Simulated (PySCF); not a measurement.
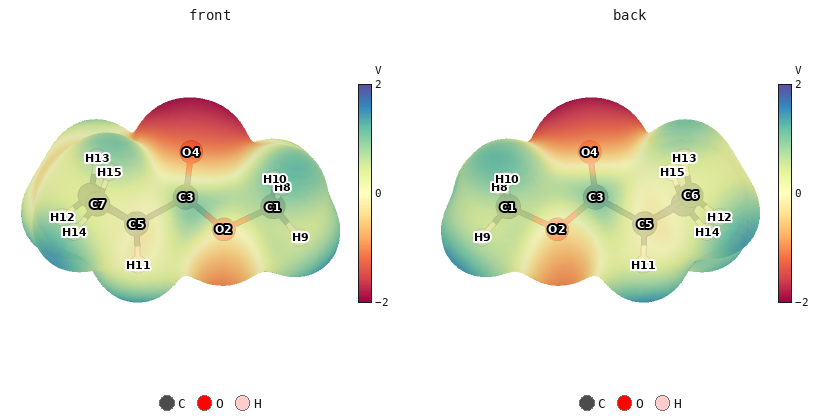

*C₅H₈O₂ (SMILES COC(=O)C1CC1). The electrostatic potential painted on the density surface at 0.004 e/bohr³, seen from the front and from behind; the colour scale runs from red (negative) to blue (positive).*

Geometry: PBE0-D3(BJ)/def2-TZVP.

Computed with PBE0/pcSseg-2, SCF density, gas phase, non-relativistic (PySCF).

```
atom    x (Å)    y (Å)    z (Å)
   C   2.7157   0.4667   0.0546
   O   1.5543  -0.3064   0.3336
   C   0.4001   0.2275  -0.0905
   O   0.3291   1.2831  -0.6665
   C  -0.7469  -0.6401   0.2407
   C  -1.9137  -0.6263  -0.7134
   C  -2.0411   0.0448   0.6012
   H   2.6438   1.4514   0.5183
   H   3.5519  -0.0903   0.4714
   H   2.8425   0.5956  -1.0213
   H  -0.5029  -1.5680   0.7394
   H  -2.4232  -1.5676  -0.8726
   H  -1.8019   0.0043  -1.5857
   H  -2.6394  -0.4231   1.3721
   H  -2.0171   1.1267   0.6142
```

**Which sites attract a positive test charge, and which a negative one?**

A positive charge is drawn to the negative regions and a negative charge to the positive ones. The most negative region (about −1.9 V, or −44 kcal/mol for a unit charge) lies over O4, the most positive (about +1.5 V, or +35 kcal/mol for a unit charge) over H9, H11, H12 and H14. O4 is a likely acceptor of a hydrogen bond.

**How polar is the molecule by this calculation?**

Its dipole moment is 1.70 D.

The PBE0/pcSseg-2 NMR shielding run behind this (15 atoms in its input) took 71 s on one thread of Arm Neoverse V2, with a peak memory of 1.5 GiB. The host was shared, so the time is rough.
